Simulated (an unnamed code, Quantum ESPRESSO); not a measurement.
# Evanescent states of BeS, zinc blende type, lattice constant set to 4.653 Å, part 2 of 4

Wanted: the complex band structure of BeS, zinc blende type, lattice constant set to 4.653 Å, as for a tunnel barrier.

Quantum ESPRESSO 7.5; plane-wave DFT, LDA, GBRV ultrasoft pseudopotentials; cross-check by the unnamed code with PAW datasets.

So far. Step 2 (Self-consistent run): The run needed 8 iterations to bring the estimated error under 1e-09 Ry.

The structure was built from a prototype and need not be the compound's stable phase.

## 3. Complex band structure

Level of this step: complex band structure by pwcond; plane-wave DFT, LDA, GBRV ultrasoft pseudopotentials (Quantum ESPRESSO).

ikind = 0 solves one period of the crystal for all kz, real and complex, at each energy and k across. ewind and epsproj trim the two-dimensional plane-wave basis; nz1 sets the subslabs.

Contents of cbs.in:

```
&inputcond
  outdir = './out'
  prefixl = 'scf'
  band_file = 'cbs'
  ikind = 0
  ewind = 4.0
  epsproj = 1e-05
  nz1 = 7
  energy0 = 7.44
  denergy = -0.24
/
4
  0.00000000 0.00000000 1.00000000
  0.50000000 0.00000000 1.00000000
  0.50000000 0.50000000 1.00000000
  0.25000000 0.00000000 1.00000000
40
```

On the command line:

```console
OMP_NUM_THREADS=1 mpirun -n 2 pwcond.x -in cbs.in > cbs.out
```

Log:

```text
[banner, memory and clock lines left out]
Program PWCOND v.7.5 starts

          URL

     ./out/scf.save/

     IMPORTANT: XC functional enforced from input :
     Exchange-correlation= PZ
                           (   1   1   0   0   0   0   0)
     Any further DFT definition will be discarded
     Please, verify this is what you really want

     Reading collected, re-writing distributed wavefunctions

===== INPUT FILE containing the left lead =====

     GEOMETRY:

     lattice parameter (alat)  =       6.2175  a.u.
     the volume                =     339.9114 (a.u.)^3
     the cross section         =      38.6575 (a.u.)^2
     l of the unit cell        =       1.4142 (alat)
     number of atoms/cell      =            4
     number of atomic types    =            2

     crystal axes: (cart. coord. in units of alat)
               a(1) = (  1.0000  0.0000  0.0000 )
               a(2) = (  0.0000  1.0000  0.0000 )
               a(3) = (  0.0000  0.0000  1.4142 )

   Cartesian axes

     site n.     atom                  positions (alat units)
          1        Be     tau(  1)=(  0.0000  0.0000  1.4142  )
          2        S      tau(  2)=(  0.5000  0.0000  0.3536  )
          3        Be     tau(  3)=(  0.5000  0.5000  0.7071  )
          4        S      tau(  4)=(  0.0000  0.5000  1.0607  )

     nr1s                      =           25
     nr2s                      =           25
     nr3s                      =           36
     nr1sx                     =           25
     nr2sx                     =           25
     nr3sx                     =           36
     nr1                       =           27
     nr2                       =           27
     nr3                       =           40
     nr1x                      =           27
     nr2x                      =           27
     nr3x                      =           40

 _______________________________
  Radii of nonlocal spheres:

     type       ibeta     ang. mom.          radius (alat units)
       Be         1         0                    0.2600
       Be         2         0                    0.2600
       Be         3         0                    0.2600
       Be         4         1                    0.2600
       Be         5         1                    0.2600
       Be         6         2                    0.2600
       S          1         0                    0.2425
       S          2         0                    0.2425
       S          3         1                    0.2425
       S          4         1                    0.2425
       S          5         2                    0.2425
       S          6         2                    0.2425
----- General information -----

----- Complex band structure calculation -----

     nrx                       =           25
     nry                       =           25
     nz1                       =            7

     energy0               =         7.4E+00
     denergy               =        -2.4E-01
     nenergy               =         40
     ecut2d                =         4.0E+01
     ewind                 =         4.0E+00
     epsproj               =         1.0E-05

     number of k_|| points=    4
                       cryst. coord.
        k(    1) = (   0.0000000   0.0000000), wk =   0.2500000
        k(    2) = (   0.5000000   0.0000000), wk =   0.2500000
        k(    3) = (   0.5000000   0.5000000), wk =   0.2500000
        k(    4) = (   0.2500000   0.0000000), wk =   0.2500000
----- Information about left lead -----

     nocros                   =           14
     noins                    =           50
     norb                     =           78
     norbf                    =           78
     nrz                      =           36

      iorb      type   ibeta   ang. mom.   m       position (alat)
        1        1       1        0        1   taunew(   1)=(  0.0000  0.0000  0.0000)
        2        1       2        0        1   taunew(   2)=(  0.0000  0.0000  0.0000)
        3        1       3        0        1   taunew(   3)=(  0.0000  0.0000  0.0000)
        4        1       4        1        1   taunew(   4)=(  0.0000  0.0000  0.0000)
        5        1       4        1        2   taunew(   5)=(  0.0000  0.0000  0.0000)
        6        1       4        1        3   taunew(   6)=(  0.0000  0.0000  0.0000)
        7        1       5        1        1   taunew(   7)=(  0.0000  0.0000  0.0000)
        8        1       5        1        2   taunew(   8)=(  0.0000  0.0000  0.0000)
        9        1       5        1        3   taunew(   9)=(  0.0000  0.0000  0.0000)
       10        1       6        2        1   taunew(  10)=(  0.0000  0.0000  0.0000)
       11        1       6        2        2   taunew(  11)=(  0.0000  0.0000  0.0000)
       12        1       6        2        3   taunew(  12)=(  0.0000  0.0000  0.0000)
       13        1       6        2        4   taunew(  13)=(  0.0000  0.0000  0.0000)
       14        1       6        2        5   taunew(  14)=(  0.0000  0.0000  0.0000)
       15        2       1        0        1   taunew(  15)=(  0.5000  0.0000  0.3536)
       16        2       2        0        1   taunew(  16)=(  0.5000  0.0000  0.3536)
       17        2       3        1        1   taunew(  17)=(  0.5000  0.0000  0.3536)
       18        2       3        1        2   taunew(  18)=(  0.5000  0.0000  0.3536)
       19        2       3        1        3   taunew(  19)=(  0.5000  0.0000  0.3536)
       20        2       4        1        1   taunew(  20)=(  0.5000  0.0000  0.3536)
       21        2       4        1        2   taunew(  21)=(  0.5000  0.0000  0.3536)
       22        2       4        1        3   taunew(  22)=(  0.5000  0.0000  0.3536)
       23        2       5        2        1   taunew(  23)=(  0.5000  0.0000  0.3536)
       24        2       5        2        2   taunew(  24)=(  0.5000  0.0000  0.3536)
       25        2       5        2        3   taunew(  25)=(  0.5000  0.0000  0.3536)
       26        2       5        2        4   taunew(  26)=(  0.5000  0.0000  0.3536)
       27        2       5        2        5   taunew(  27)=(  0.5000  0.0000  0.3536)
       28        2       6        2        1   taunew(  28)=(  0.5000  0.0000  0.3536)
       29        2       6        2        2   taunew(  29)=(  0.5000  0.0000  0.3536)
       30        2       6        2        3   taunew(  30)=(  0.5000  0.0000  0.3536)
       31        2       6        2        4   taunew(  31)=(  0.5000  0.0000  0.3536)
       32        2       6        2        5   taunew(  32)=(  0.5000  0.0000  0.3536)
       33        1       1        0        1   taunew(  33)=(  0.5000  0.5000  0.7071)
[...]
56        2       5        2        2   taunew(  56)=(  0.0000  0.5000  1.0607)
       57        2       5        2        3   taunew(  57)=(  0.0000  0.5000  1.0607)
       58        2       5        2        4   taunew(  58)=(  0.0000  0.5000  1.0607)
       59        2       5        2        5   taunew(  59)=(  0.0000  0.5000  1.0607)
       60        2       6        2        1   taunew(  60)=(  0.0000  0.5000  1.0607)
       61        2       6        2        2   taunew(  61)=(  0.0000  0.5000  1.0607)
       62        2       6        2        3   taunew(  62)=(  0.0000  0.5000  1.0607)
       63        2       6        2        4   taunew(  63)=(  0.0000  0.5000  1.0607)
       64        2       6        2        5   taunew(  64)=(  0.0000  0.5000  1.0607)
       65        1       1        0        1   taunew(  65)=(  0.0000  0.0000  1.4142)
       66        1       2        0        1   taunew(  66)=(  0.0000  0.0000  1.4142)
       67        1       3        0        1   taunew(  67)=(  0.0000  0.0000  1.4142)
       68        1       4        1        1   taunew(  68)=(  0.0000  0.0000  1.4142)
       69        1       4        1        2   taunew(  69)=(  0.0000  0.0000  1.4142)
       70        1       4        1        3   taunew(  70)=(  0.0000  0.0000  1.4142)
       71        1       5        1        1   taunew(  71)=(  0.0000  0.0000  1.4142)
       72        1       5        1        2   taunew(  72)=(  0.0000  0.0000  1.4142)
       73        1       5        1        3   taunew(  73)=(  0.0000  0.0000  1.4142)
       74        1       6        2        1   taunew(  74)=(  0.0000  0.0000  1.4142)
       75        1       6        2        2   taunew(  75)=(  0.0000  0.0000  1.4142)
       76        1       6        2        3   taunew(  76)=(  0.0000  0.0000  1.4142)
       77        1       6        2        4   taunew(  77)=(  0.0000  0.0000  1.4142)
       78        1       6        2        5   taunew(  78)=(  0.0000  0.0000  1.4142)
    k slab    z(k)  z(k+1)     crossing(iorb=1,norb)
    1   0.0000 0.0393 0.0393   111111111111110000000000000000000000000000000000000000000000000000000000000000
    2   0.0393 0.0786 0.0393   111111111111110000000000000000000000000000000000000000000000000000000000000000
    3   0.0786 0.1179 0.0393   111111111111111111111111111111110000000000000000000000000000000000000000000000
    4   0.1179 0.1571 0.0393   111111111111111111111111111111110000000000000000000000000000000000000000000000
    5   0.1571 0.1964 0.0393   111111111111111111111111111111110000000000000000000000000000000000000000000000
    6   0.1964 0.2357 0.0393   111111111111111111111111111111110000000000000000000000000000000000000000000000
    7   0.2357 0.2750 0.0393   111111111111111111111111111111110000000000000000000000000000000000000000000000
    8   0.2750 0.3143 0.0393   000000000000001111111111111111110000000000000000000000000000000000000000000000
    9   0.3143 0.3536 0.0393   000000000000001111111111111111110000000000000000000000000000000000000000000000
   10   0.3536 0.3928 0.0393   000000000000001111111111111111110000000000000000000000000000000000000000000000
   11   0.3928 0.4321 0.0393   000000000000001111111111111111110000000000000000000000000000000000000000000000
   12   0.4321 0.4714 0.0393   000000000000001111111111111111111111111111111100000000000000000000000000000000
   13   0.4714 0.5107 0.0393   000000000000001111111111111111111111111111111100000000000000000000000000000000
   14   0.5107 0.5500 0.0393   000000000000001111111111111111111111111111111100000000000000000000000000000000
   15   0.5500 0.5893 0.0393   000000000000001111111111111111111111111111111100000000000000000000000000000000
   16   0.5893 0.6285 0.0393   000000000000001111111111111111111111111111111100000000000000000000000000000000
   17   0.6285 0.6678 0.0393   000000000000000000000000000000001111111111111100000000000000000000000000000000
   18   0.6678 0.7071 0.0393   000000000000000000000000000000001111111111111100000000000000000000000000000000
   19   0.7071 0.7464 0.0393   000000000000000000000000000000001111111111111100000000000000000000000000000000
   20   0.7464 0.7857 0.0393   000000000000000000000000000000001111111111111100000000000000000000000000000000
   21   0.7857 0.8250 0.0393   000000000000000000000000000000001111111111111111111111111111111100000000000000
   22   0.8250 0.8642 0.0393   000000000000000000000000000000001111111111111111111111111111111100000000000000
   23   0.8642 0.9035 0.0393   000000000000000000000000000000001111111111111111111111111111111100000000000000
   24   0.9035 0.9428 0.0393   000000000000000000000000000000001111111111111111111111111111111100000000000000
   25   0.9428 0.9821 0.0393   000000000000000000000000000000001111111111111111111111111111111100000000000000
   26   0.9821 1.0214 0.0393   000000000000000000000000000000000000000000000011111111111111111100000000000000
   27   1.0214 1.0607 0.0393   000000000000000000000000000000000000000000000011111111111111111100000000000000
   28   1.0607 1.0999 0.0393   000000000000000000000000000000000000000000000011111111111111111100000000000000
   29   1.0999 1.1392 0.0393   000000000000000000000000000000000000000000000011111111111111111100000000000000
   30   1.1392 1.1785 0.0393   000000000000000000000000000000000000000000000011111111111111111111111111111111
   31   1.1785 1.2178 0.0393   000000000000000000000000000000000000000000000011111111111111111111111111111111
   32   1.2178 1.2571 0.0393   000000000000000000000000000000000000000000000011111111111111111111111111111111
   33   1.2571 1.2964 0.0393   000000000000000000000000000000000000000000000011111111111111111111111111111111
   34   1.2964 1.3356 0.0393   000000000000000000000000000000000000000000000011111111111111111111111111111111
   35   1.3356 1.3749 0.0393   000000000000000000000000000000000000000000000000000000000000000011111111111111
   36   1.3749 1.4142 0.0393   000000000000000000000000000000000000000000000000000000000000000011111111111111
 ngper, shell number =          121          20
 ngper, n2d =          121         100
---  E-Ef =    7.4400000  k =    0.0000000   0.0000000
---  ie =          1  ik =          1
 Nchannels of the left tip =            4
 Right moving states:
   k1(2pi/a)   k2(2pi/a)   E-Ef (eV)
   0.1762698  -0.0000000   7.4400000
   0.3502809  -0.0000000   7.4400000
   0.3503170  -0.0000000   7.4400000
  -0.3923310  -0.0000000   7.4400000
 Left moving states:
   k1(2pi/a)   k2(2pi/a)   E-Ef (eV)
  -0.1762702  -0.0000000   7.4400000
  -0.3502809   0.0000000   7.4400000
  -0.3502809   0.0000000   7.4400000
   0.3923323  -0.0000000   7.4400000

---  E-Ef =    7.2000000  k =    0.0000000   0.0000000
---  ie =          2  ik =          1
 Nchannels of the left tip =            4
 Right moving states:
   k1(2pi/a)   k2(2pi/a)   E-Ef (eV)
   0.1355841  -0.0000000   7.2000000
   0.3242354  -0.0000000   7.2000000
   0.3242729  -0.0000000   7.2000000
  -0.4208069  -0.0000000   7.2000000
 Left moving states:
   k1(2pi/a)   k2(2pi/a)   E-Ef (eV)
  -0.1355844  -0.0000000   7.2000000
  -0.3242354   0.0000000   7.2000000
  -0.3242354   0.0000000   7.2000000
   0.4208082  -0.0000000   7.2000000
[... further energies and points left out ...]
---  E-Ef =   -1.6800000  k =    0.2500000   0.0000000
---  ie =         39  ik =          4
 Nchannels of the left tip =            2
 Right moving states:
   k1(2pi/a)   k2(2pi/a)   E-Ef (eV)
   0.4784769  -0.0000000  -1.6800000
   0.4838491   0.0000000  -1.6800000
 Left moving states:
   k1(2pi/a)   k2(2pi/a)   E-Ef (eV)
  -0.4784763   0.0000000  -1.6800000
  -0.4838502  -0.0000000  -1.6800000

---  E-Ef =   -1.9200000  k =    0.2500000   0.0000000
---  ie =         40  ik =          4
 Nchannels of the left tip =            2
 Right moving states:
   k1(2pi/a)   k2(2pi/a)   E-Ef (eV)
   0.4116425   0.0000000  -1.9200000
   0.4438322  -0.0000000  -1.9200000
 Left moving states:
   k1(2pi/a)   k2(2pi/a)   E-Ef (eV)
  -0.4116435  -0.0000000  -1.9200000
  -0.4438316   0.0000000  -1.9200000

Note: The following floating-point exceptions are signalling: IEEE_UNDERFLOW_FLAG IEEE_DENORMAL
Note: The following floating-point exceptions are signalling: IEEE_UNDERFLOW_FLAG IEEE_DENORMAL
```

Read from the output:

* peak of the smallest κ at the zone centre: 0.347 Å⁻¹
* energy of the peak at the zone centre: 1.92 eV
* peak of the smallest κ at (1/2, 0): 0.402 Å⁻¹
* peak of the smallest κ at (1/4, 0): 0.395 Å⁻¹

K across = (0, 0) in the cell's reciprocal vectors; values within 0.0025 1/Å of each other count once, columns are sorted by size at each energy, a dash where no further value was kept. The Im kz of the slowest decaying states by energy, zero at the highest filled level of the SCF mesh:

| energy (eV) | decay 1 (Å⁻¹) | decay 2 (Å⁻¹) | decay 3 (Å⁻¹) |
| --- | --- | --- | --- |
| -0.96 | 0.789 | 1.79 | 1.93 |
| 0.00 | 0.011 | 0.016 | 0.677 |
| 0.96 | 0.272 | 0.298 | 0.544 |
| 1.92 | 0.347 | 0.359 | 1.23 |
| 2.88 | 0.363 | 0.379 | 0.94 |
| 4.08 | 0.304 | 0.382 | 0.476 |
| 5.04 | 0.179 | 0.377 | 1.49 |
| 6.00 | 0.178 | 0.494 | 1.41 |
| 6.96 | 0.611 | 1.32 | 1.33 |

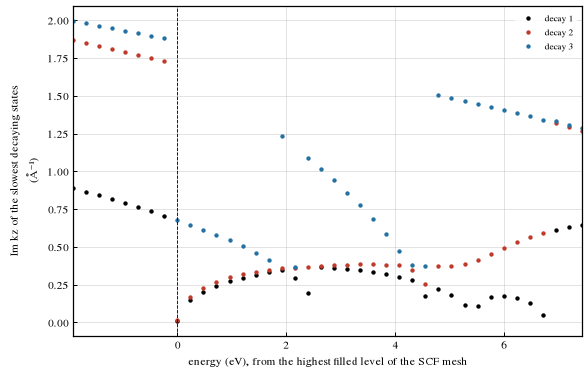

Im kz of the slowest decaying states against energy.

K across = (0, 0) in the cell's reciprocal vectors. Table of Re kz of states that move upwards by energy, zero at the highest filled level of the SCF mesh:

| energy (eV) | channel 1 (Å⁻¹) | channel 2 (Å⁻¹) | channel 3 (Å⁻¹) | channel 4 (Å⁻¹) |
| --- | --- | --- | --- | --- |
| -0.96 | -0.399 | -0.399 | -0.324 | - |
| 0.00 | - | - | - | - |
| 0.96 | - | - | - | - |
| 1.92 | - | - | - | - |
| 2.88 | 0.244 | - | - | - |
| 4.08 | 0.650 | - | - | - |
| 5.04 | -0.306 | 0.345 | - | - |
| 6.00 | 0.230 | 0.230 | 0.590 | - |
| 6.96 | -0.605 | 0.119 | 0.401 | 0.401 |

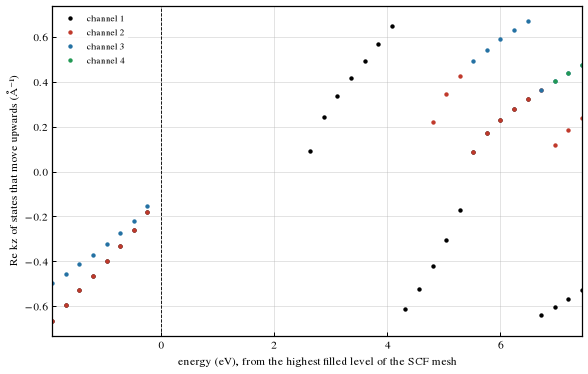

Re kz of states that move upwards, plotted against energy.

K across = (1/2, 0) in the cell's reciprocal vectors; values within 0.0025 1/Å of each other count once, columns are sorted by size at each energy, a dash where no further value was kept. Table of Im kz of the slowest decaying states by energy, zero at the highest filled level of the SCF mesh:

| energy (eV) | decay 1 (Å⁻¹) | decay 2 (Å⁻¹) | decay 3 (Å⁻¹) |
| --- | --- | --- | --- |
| -0.96 | 0.156 | 0.502 | 1.51 |
| 0.00 | 0.304 | 0.716 | 1.40 |
| 0.96 | 0.37 | 0.747 | 1.27 |
| 1.92 | 0.398 | 0.728 | 1.14 |
| 2.88 | 0.399 | 0.677 | 0.995 |
| 4.08 | 0.357 | 0.575 | 0.777 |
| 5.04 | 0.27 | 0.452 | 0.527 |
| 6.00 | 0.11 | 0.241 | 1.97 |
| 6.96 | 0.382 | 1.93 | 2.04 |

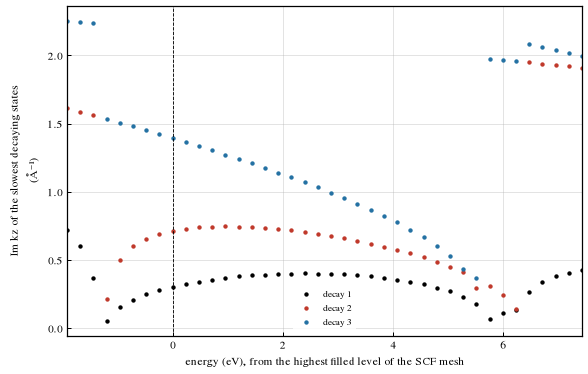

Im kz of the slowest decaying states against energy.

K across = (1/2, 1/2) in the cell's reciprocal vectors; values within 0.0025 1/Å of each other count once, columns are sorted by size at each energy, a dash where no further value was kept. Table of Im kz of the slowest decaying states by energy, zero at the highest filled level of the SCF mesh:

| energy (eV) | decay 1 (Å⁻¹) | decay 2 (Å⁻¹) | decay 3 (Å⁻¹) |
| --- | --- | --- | --- |
| -0.96 | 0.363 | 0.457 | 2.31 |
| 0.00 | 0.351 | 0.478 | 2.25 |
| 0.96 | 0.303 | 0.469 | 2.19 |
| 1.92 | 0.208 | 0.434 | 2.13 |
| 2.88 | 0.37 | 2.07 | 2.09 |
| 4.08 | 0.223 | 1.99 | 2.01 |
| 5.04 | 1.92 | 1.94 | 2.01 |
| 6.00 | 1.85 | 1.86 | 1.94 |
| 6.96 | 0.088 | 1.78 | 1.78 |

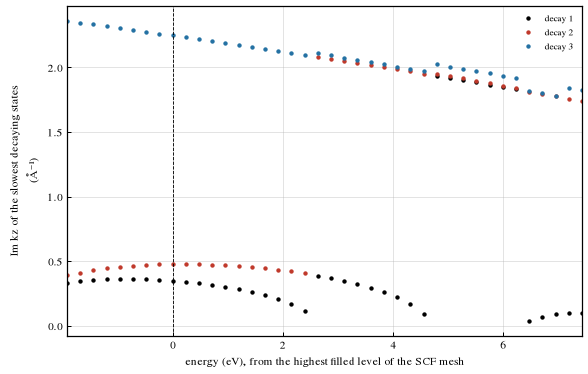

Im kz of the slowest decaying states against energy.

K across = (1/4, 0) in the cell's reciprocal vectors; values within 0.0025 1/Å of each other count once, columns are sorted by size at each energy, a dash where no further value was kept. Im kz of the slowest decaying states against energy, zero at the highest filled level of the SCF mesh:

| energy (eV) | decay 1 (Å⁻¹) | decay 2 (Å⁻¹) | decay 3 (Å⁻¹) |
| --- | --- | --- | --- |
| -0.96 | 1.12 | 1.43 | 1.89 |
| 0.00 | 0.238 | 0.253 | 0.996 |
| 0.96 | 0.348 | 0.452 | 0.865 |
| 1.92 | 0.388 | 0.543 | 0.716 |
| 2.88 | 0.393 | 0.532 | 0.587 |
| 4.08 | 0.353 | 0.599 | 0.779 |
| 5.04 | 0.265 | 0.526 | 0.633 |
| 6.00 | 0.103 | 0.135 | 0.591 |
| 6.96 | 0.221 | 0.366 | 0.514 |

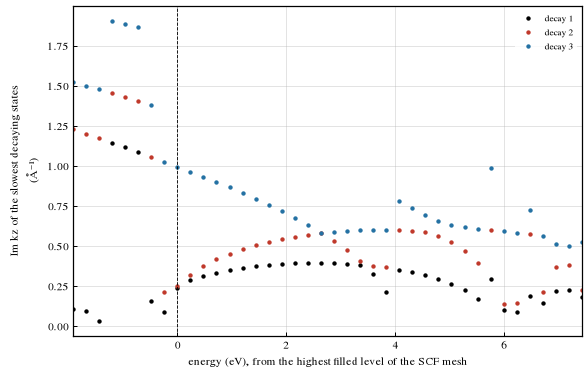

Im kz of the slowest decaying states, plotted against energy.

[end of part 2 of 4]

[Logs are printed without paths, hosts, clocks, repeated set-up lines and the standing remarks that a program may print on its own settings, such as how far it seeks lower states.]

[Hosts, paths, dates, database ids (printed as entryN), source tags and the programs' standing remarks are cut or masked in the printed files.]

[Maps of the electrostatic potential energy from the unnamed code leave out the sawtooth potential of an applied field or a dipole correction, so their vacuum need not be flat; planar profiles and work functions include it.]
